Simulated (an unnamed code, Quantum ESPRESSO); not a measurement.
# graphene, 3×3 cell, one C replaced by Si: simulated STM images, part 2 of 4

Wanted: constant-height and constant-current maps of graphene, 3×3 cell, one C replaced by Si.

Quantum ESPRESSO 7.5; plane-wave DFT, LDA, GBRV ultrasoft pseudopotentials; geometry and cross-check by the unnamed code with PAW datasets.

So far. Step 2 (Relaxation with the unnamed code): The relaxation lowers the energy by 343 meV an atom.

**3. Ground state**

Both faces are alike, so no dipole correction is needed.

Level of this step: plane-wave DFT, LDA, GBRV ultrasoft pseudopotentials (Quantum ESPRESSO 7.5).

File scf.in:

```
&control
  prefix = 'scf'
  outdir = './out'
  pseudo_dir = './pseudo'
  calculation = 'scf'
  tprnfor = .true.
/
&system
  ibrav = 0
  nat = 18
  ntyp = 2
  ecutwfc = 40
  ecutrho = 200
  occupations = 'smearing'
  smearing = 'gaussian'
  degauss = 0.01
/
&electrons
  conv_thr = 1e-07
  mixing_beta = 0.4
  electron_maxstep = 120
  mixing_mode = 'local-TF'
/
ATOMIC_SPECIES
  Si  28.0850  si_lda_v1.uspp.F.UPF
  C   12.0110  c_lda_v1.2.uspp.F.UPF
CELL_PARAMETERS angstrom
  7.40099999999502 0.00000000000000 0.00000000000000
  -3.70049999999751 6.40945401340432 0.00000000000000
  0.00000000000000 0.00000000000000 15.00000000000000
ATOMIC_POSITIONS crystal
  Si  0.222222222222 0.111111111111 0.500000000000
  C   0.222098165646 0.451827964784 0.500000000000
  C   0.222098165646 0.770270200862 0.500000000000
  C   0.563063132471 0.111235167688 0.500000000000
  C   0.563063132471 0.451827964784 0.500000000000
  C   0.555555555556 0.777777777778 0.500000000000
  C   0.881505368550 0.111235167688 0.500000000000
  C   0.888888888889 0.444444444444 0.500000000000
  C   0.881505368550 0.770270200862 0.500000000000
  C   0.094678796172 0.238654537162 0.500000000000
  C   0.110636602142 0.555318301071 0.500000000000
  C   0.094678796172 0.856024259010 0.500000000000
  C   0.477309074323 0.238654537162 0.500000000000
  C   0.445094449592 0.556855565852 0.500000000000
  C   0.445094449592 0.888238883741 0.500000000000
  C   0.778015032263 0.222696731192 0.500000000000
  C   0.778015032263 0.555318301071 0.500000000000
  C   0.776477767482 0.888238883741 0.500000000000
K_POINTS automatic
  4 4 1 0 0 0
```

Started as:

```
$ OMP_NUM_THREADS=1 mpirun -n 2 pw.x -nk 1 -in scf.in > scf.out
```

The log of the run:

```text
Program PWSCF v.7.5 starts
[citation notice left out]

     Parallel version (MPI & OpenMP), running on       2 processor cores
     Number of MPI processes:                 2
     Threads/MPI process:                     1

     MPI processes distributed on     1 nodes
[...]
Current dimensions of program PWSCF are:
     Max number of different atomic species (ntypx) = 10
     Max number of k-points (npk) =  40000
     Max angular momentum in pseudopotentials (lmaxx) =  4
     Message from routine setup:
     using ibrav=0 with symmetry is DISCOURAGED, use correct ibrav instead

     R & G space division:  proc/nbgrp/npool/nimage =       2
     Subspace diagonalization in iterative solution of the eigenvalue problem:
     a serial algorithm will be used

     Parallelization info
     --------------------
     sticks:   dense  smooth     PW     G-vecs:    dense   smooth      PW
     Min        1356    1080    291               114770    82016   11555
     Max        1357    1081    292               114773    82019   11562
     Sum        2713    2161    583               229543   164035   23117

     Using Slab Decomposition

     bravais-lattice index     =            0
     lattice parameter (alat)  =      13.9859  a.u.
     unit-cell volume          =    4801.7473 (a.u.)^3
     number of atoms/cell      =           18
     number of atomic types    =            2
     number of electrons       =        72.00
     number of Kohn-Sham states=           43
     kinetic-energy cutoff     =      40.0000  Ry
     charge density cutoff     =     200.0000  Ry
     scf convergence threshold =      1.0E-07
     mixing beta               =       0.4000
     number of iterations used =            8  local-TF  mixing
     Exchange-correlation= SLA  PZ   NOGX NOGC
                           (   1   1   0   0   0   0   0)

     celldm(1)=  13.985863  celldm(2)=   0.000000  celldm(3)=   0.000000
     celldm(4)=   0.000000  celldm(5)=   0.000000  celldm(6)=   0.000000

     crystal axes: (cart. coord. in units of alat)
               a(1) = (   1.000000   0.000000   0.000000 )
               a(2) = (  -0.500000   0.866025   0.000000 )
               a(3) = (   0.000000   0.000000   2.026753 )

     reciprocal axes: (cart. coord. in units 2 pi/alat)
               b(1) = (  1.000000  0.577350 -0.000000 )
               b(2) = (  0.000000  1.154701  0.000000 )
               b(3) = (  0.000000 -0.000000  0.493400 )

     PseudoPot. # 1 for Si read from file:
     ./pseudo/si_lda_v1.uspp.F.UPF
     Pseudo is Ultrasoft + core correction, Zval =  4.0
     Generated by new atomic code, or converted to UPF format
     Using radial grid of  899 points,  6 beta functions with:
                l(1) =   0
                l(2) =   0
                l(3) =   1
                l(4) =   1
                l(5) =   2
                l(6) =   2
     Q(r) pseudized with  8 coefficients,  rinner =    0.900   0.900   0.900
                                                       0.900   0.900

     PseudoPot. # 2 for C  read from file:
     ./pseudo/c_lda_v1.2.uspp.F.UPF
     Pseudo is Ultrasoft + core correction, Zval =  4.0
     Generated by new atomic code, or converted to UPF format
     Using radial grid of  721 points,  4 beta functions with:
                l(1) =   0
                l(2) =   0
                l(3) =   1
                l(4) =   1
     Q(r) pseudized with  8 coefficients,  rinner =    1.100   1.100   1.100

     atomic species   valence    mass     pseudopotential
     Si                4.00    28.08500     Si( 1.00)
     C                 4.00    12.01100     C ( 1.00)

     12 Sym. Ops. (no inversion) found ( 8 have fractional translation)

   Cartesian axes

     site n.     atom                  positions (alat units)
         1        Si     tau(   1) = (   0.1666667   0.0962250   1.0133766  )
         2        C      tau(   2) = (  -0.0038158   0.3912945   1.0133766  )
         3        C      tau(   3) = (  -0.1630369   0.6670736   1.0133766  )
         4        C      tau(   4) = (   0.5074455   0.0963325   1.0133766  )
         5        C      tau(   5) = (   0.3371492   0.3912945   1.0133766  )
         6        C      tau(   6) = (   0.1666667   0.6735753   1.0133766  )
         7        C      tau(   7) = (   0.8258878   0.0963325   1.0133766  )
         8        C      tau(   8) = (   0.6666667   0.3849002   1.0133766  )
         9        C      tau(   9) = (   0.4963703   0.6670736   1.0133766  )
        10        C      tau(  10) = (  -0.0246485   0.2066809   1.0133766  )
        11        C      tau(  11) = (  -0.1670225   0.4809198   1.0133766  )
        12        C      tau(  12) = (  -0.3333333   0.7413388   1.0133766  )
        13        C      tau(  13) = (   0.3579818   0.2066809   1.0133766  )
        14        C      tau(  14) = (   0.1666667   0.4822511   1.0133766  )
        15        C      tau(  15) = (   0.0009750   0.7692374   1.0133766  )
        16        C      tau(  16) = (   0.6666667   0.1928610   1.0133766  )
        17        C      tau(  17) = (   0.5003559   0.4809198   1.0133766  )
        18        C      tau(  18) = (   0.3323583   0.7692374   1.0133766  )

     number of k points=     4  Gaussian smearing, width (Ry)=  0.0100
                       cart. coord. in units 2pi/alat
        k(    1) = (   0.0000000   0.0000000   0.0000000), wk =   0.1250000
        k(    2) = (   0.0000000   0.2886751   0.0000000), wk =   0.7500000
        k(    3) = (   0.0000000  -0.5773503   0.0000000), wk =   0.3750000
        k(    4) = (   0.2500000   0.4330127   0.0000000), wk =   0.7500000

     Dense  grid:   229543 G-vectors     FFT dimensions: (  72,  72, 128)

     Smooth grid:   164035 G-vectors     FFT dimensions: (  60,  60, 120)

     Initial potential from superposition of free atoms

     starting charge      71.9988, renormalised to      72.0000

     negative rho (up, down):  2.525E-03 0.000E+00
     Starting wfcs are   72 randomized atomic wfcs

     Self-consistent Calculation

     iteration #  1     ecut=    40.00 Ry     beta= 0.40
     Davidson diagonalization with overlap
     ethr =  1.00E-02,  avg # of iterations =  2.0

     negative rho (up, down):  1.075E-06 0.000E+00

     total energy              =    -205.82508611 Ry
     estimated scf accuracy    <       2.65959610 Ry

     iteration #  2     ecut=    40.00 Ry     beta= 0.40
[...]
total energy              =    -205.05493214 Ry
     estimated scf accuracy    <       1.43640698 Ry

     iteration #  3     ecut=    40.00 Ry     beta= 0.40
[...]
total energy              =    -205.26038320 Ry
     estimated scf accuracy    <       0.15796192 Ry

     iteration #  4     ecut=    40.00 Ry     beta= 0.40
[...]
total energy              =    -205.22468134 Ry
     estimated scf accuracy    <       0.10126679 Ry

     iteration #  5     ecut=    40.00 Ry     beta= 0.40
[...]
total energy              =    -205.22951929 Ry
     estimated scf accuracy    <       0.04208391 Ry

     iteration #  6     ecut=    40.00 Ry     beta= 0.40
[...]
negative rho (up, down):  2.890E-04 0.000E+00

[...]
total energy              =    -205.22408536 Ry
     estimated scf accuracy    <       0.02683341 Ry

     iteration #  7     ecut=    40.00 Ry     beta= 0.40
[...]
negative rho (up, down):  4.896E-02 0.000E+00

[...]
total energy              =    -205.21671878 Ry
     estimated scf accuracy    <       0.02155139 Ry

     iteration #  8     ecut=    40.00 Ry     beta= 0.40
[...]
negative rho (up, down):  4.724E-02 0.000E+00

[...]
total energy              =    -205.21968851 Ry
     estimated scf accuracy    <       0.00655221 Ry

     iteration #  9     ecut=    40.00 Ry     beta= 0.40
[...]
negative rho (up, down):  4.320E-02 0.000E+00

[...]
total energy              =    -205.21871707 Ry
     estimated scf accuracy    <       0.00399614 Ry

     iteration # 10     ecut=    40.00 Ry     beta= 0.40
[...]
negative rho (up, down):  1.111E-02 0.000E+00

[...]
total energy              =    -205.21885998 Ry
     estimated scf accuracy    <       0.00042677 Ry

     iteration # 11     ecut=    40.00 Ry     beta= 0.40
[...]
negative rho (up, down):  4.330E-03 0.000E+00

[...]
total energy              =    -205.21881012 Ry
     estimated scf accuracy    <       0.00023761 Ry

     iteration # 12     ecut=    40.00 Ry     beta= 0.40
[...]
negative rho (up, down):  2.091E-03 0.000E+00

[...]
total energy              =    -205.21885845 Ry
     estimated scf accuracy    <       0.00000740 Ry

     iteration # 13     ecut=    40.00 Ry     beta= 0.40
[...]
negative rho (up, down):  1.730E-03 0.000E+00

[...]
total energy              =    -205.21886304 Ry
     estimated scf accuracy    <       0.00000317 Ry

     iteration # 14     ecut=    40.00 Ry     beta= 0.40
[...]
negative rho (up, down):  1.726E-03 0.000E+00

[...]
total energy              =    -205.21886319 Ry
     estimated scf accuracy    <       0.00000043 Ry

     iteration # 15     ecut=    40.00 Ry     beta= 0.40
[...]
negative rho (up, down):  1.729E-03 0.000E+00

[...]
total energy              =    -205.21886336 Ry
     estimated scf accuracy    <       0.00000017 Ry

     iteration # 16     ecut=    40.00 Ry     beta= 0.40
[...]
negative rho (up, down):  1.732E-03 0.000E+00

[...]
End of self-consistent calculation

          k = 0.0000 0.0000 0.0000 ( 20475 PWs)   bands (ev):

   -21.1986 -19.0033 -19.0033 -18.7040 -18.5233 -18.5233 -17.1855 -14.7038
   -14.2053 -14.2053 -13.3600 -12.4931 -12.4931 -11.8140 -11.8140 -11.3748
   -10.6570 -10.6570  -9.5406  -9.2709  -8.1772  -7.8898  -7.8898  -7.6215
    -6.8673  -6.8673  -6.5225  -6.5225  -6.4958  -6.4330  -6.4330  -5.4092
    -3.8506  -3.8506  -1.9261  -1.8349  -1.8349  -1.0247   1.2430   2.3221
     2.6594   2.9289   3.1509

          k = 0.0000 0.2887 0.0000 ( 20502 PWs)   bands (ev):

   -21.0513 -19.7929 -19.2764 -18.7842 -17.9554 -17.6931 -16.6200 -15.7078
   -15.0129 -13.7495 -13.4982 -13.2071 -12.3606 -11.6130 -11.5911 -11.3126
   -10.0433  -9.8693  -9.3536  -8.6756  -8.3941  -8.2374  -8.0983  -7.8371
    -7.5910  -7.2577  -6.8883  -6.7994  -6.3542  -5.8007  -5.4731  -4.7619
    -4.4540  -4.0637  -3.2928  -2.7032  -0.5348  -0.2243   1.0138   1.4546
     1.9600   2.0296   2.7171

          k = 0.0000-0.5774 0.0000 ( 20498 PWs)   bands (ev):

   -20.7436 -20.3785 -19.4181 -18.8997 -17.0271 -16.8507 -16.7309 -16.3909
   -15.2837 -14.6574 -13.4875 -13.2958 -12.7520 -11.9600 -10.3557 -10.0297
    -9.8079  -9.6202  -9.3907  -8.9232  -8.6104  -8.5520  -8.5436  -7.8604
    -7.7326  -7.4337  -6.9409  -6.6371  -6.1962  -5.5278  -4.7545  -4.5853
    -4.5401  -4.4041  -4.3042  -3.2853  -0.1466   0.5981   0.6180   0.8307
     1.2560   1.9183   2.3210

          k = 0.2500 0.4330 0.0000 ( 20548 PWs)   bands (ev):

   -20.7813 -20.2137 -19.7810 -18.2412 -17.9078 -16.8811 -16.5645 -15.8627
   -15.1894 -14.6230 -14.1983 -13.4930 -12.2718 -11.1044 -10.9496 -10.4404
    -9.9277  -9.5933  -9.0479  -8.9977  -8.8342  -8.4054  -8.3153  -8.0317
    -7.9853  -7.0295  -6.8576  -6.4972  -6.0937  -5.7643  -5.2989  -4.6450
    -4.4409  -4.4209  -4.0114  -3.0561  -0.3709   0.1566   0.2694   1.1611
     1.8446   2.6619   2.6632

     the Fermi energy is    -1.8188 ev

!    total energy              =    -205.21886338 Ry
     estimated scf accuracy    <          6.0E-09 Ry
     smearing contrib. (-TS)   =      -0.00088495 Ry
     internal energy E=F+TS    =    -205.21797843 Ry

     The total energy is F=E-TS. E is the sum of the following terms:
     one-electron contribution =   -1411.68085321 Ry
     hartree contribution      =     718.68320581 Ry
     xc contribution           =     -66.62579753 Ry
     ewald contribution        =     554.40546650 Ry

     convergence has been achieved in  16 iterations

     negative rho (up, down):  1.732E-03 0.000E+00

     Forces acting on atoms (cartesian axes, Ry/au):

     atom    1 type  1   force =     0.00000000    0.00000000    0.00000000
     atom    2 type  2   force =    -0.00113643   -0.00148531    0.00000000
     atom    3 type  2   force =    -0.00185454   -0.00024152   -0.00000000
     atom    4 type  2   force =    -0.00071810    0.00172684    0.00000000
     atom    5 type  2   force =     0.00113643   -0.00148531    0.00000000
     atom    6 type  2   force =     0.00000000    0.00000000    0.00000000
     atom    7 type  2   force =     0.00071810    0.00172684   -0.00000000
     atom    8 type  2   force =     0.00000000    0.00000000    0.00000000
     atom    9 type  2   force =     0.00185454   -0.00024152   -0.00000000
     atom   10 type  2   force =    -0.00285008    0.00164550   -0.00000000
     atom   11 type  2   force =     0.00034679    0.00020022   -0.00000000
     atom   12 type  2   force =     0.00000000   -0.00329099    0.00000000
     atom   13 type  2   force =     0.00285008    0.00164550   -0.00000000
     atom   14 type  2   force =     0.00000000    0.00090168    0.00000000
     atom   15 type  2   force =     0.00078088   -0.00045084    0.00000000
     atom   16 type  2   force =     0.00000000   -0.00040043    0.00000000
     atom   17 type  2   force =    -0.00034679    0.00020022    0.00000000
     atom   18 type  2   force =    -0.00078088   -0.00045084    0.00000000

     Total force =     0.007510     Total SCF correction =     0.000062

[...]
=------------------------------------------------------------------------------=
   JOB DONE.
=------------------------------------------------------------------------------=
```

Read from the output:

* free energy: -2792.1449 eV
* energy at zero smearing: -2792.1389 eV
* Fermi energy: -1.819 eV

**4. Potential by pp.x**

The electrostatic potential (plot_num = 11) is written and averaged over planes.

File pot.in:

```
&inputpp
  prefix = 'scf'
  outdir = './out'
  filplot = 'pot.dat'
  plot_num = 11
/
```

Started as:

```
$ OMP_NUM_THREADS=1 mpirun -n 2 pp.x -in pot.in > pot.out
```

The log of the run:

```text
[banner, memory and clock lines left out]
Program POST-PROC v.7.5 starts

          URL

     ./out/scf.save/

     IMPORTANT: XC functional enforced from input :
     Exchange-correlation= PZ
                           (   1   1   0   0   0   0   0)
     Any further DFT definition will be discarded
     Please, verify this is what you really want

     negative rho (up, down):  1.732E-03 0.000E+00

     Calling punch_plot, plot_num =  11
     Writing data to file  pot.dat
     Message from routine chdens:
     namelist plot not found or invalid, exiting
```

This step gave:

```
work function of the upper face                                       : 4.440 eV
slope of the potential above                                          : -1.01e-5 eV/Å
upper vacuum line continued to the top atoms, over the Fermi level    : 4.441 eV
work function of the lower face                                       : 4.441 eV
slope of the potential below                                          : -4.12e-5 eV/Å
lower vacuum line continued to the bottom atoms, over the Fermi level : 4.440 eV
```

Electrostatic potential energy of an electron; zero at the Fermi level. Table of potential energy, planar mean by z:

```csv
z (Å),"potential energy, planar mean (eV)"
0,4.44
1,4.44
2,4.44
3,4.44
4,4.44
5,4.43
6,3.95
7,-9.67
8,-9.67
9,3.95
10,4.43
11,4.44
12,4.44
13,4.44
14,4.44
```

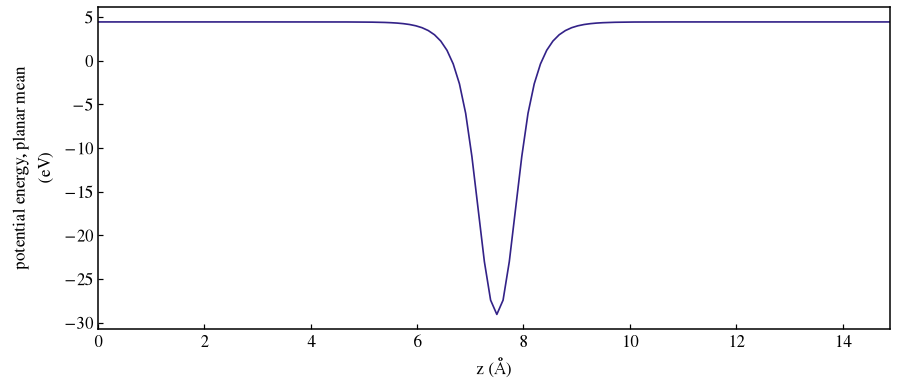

Potential energy, planar mean, plotted against z.

The vacuum is flat to 0.1 meV/Å, so its level is well defined. Inside the slab the curve depends on the local part of the pseudopotentials; only the vacuum level has a meaning of its own.

(Part 2 of 4 ends here.)

[Logs are printed without paths, hosts, clocks, repeated set-up lines and the standing remarks that a program may print on its own settings, such as how far it seeks lower states.]

[Hosts, paths, dates, database ids (printed as entryN), source tags and the programs' standing remarks are cut or masked in the printed files.]

[Maps of the electrostatic potential energy from the unnamed code leave out the sawtooth potential of an applied field or a dipole correction, so their vacuum need not be flat; planar profiles and work functions include it.]
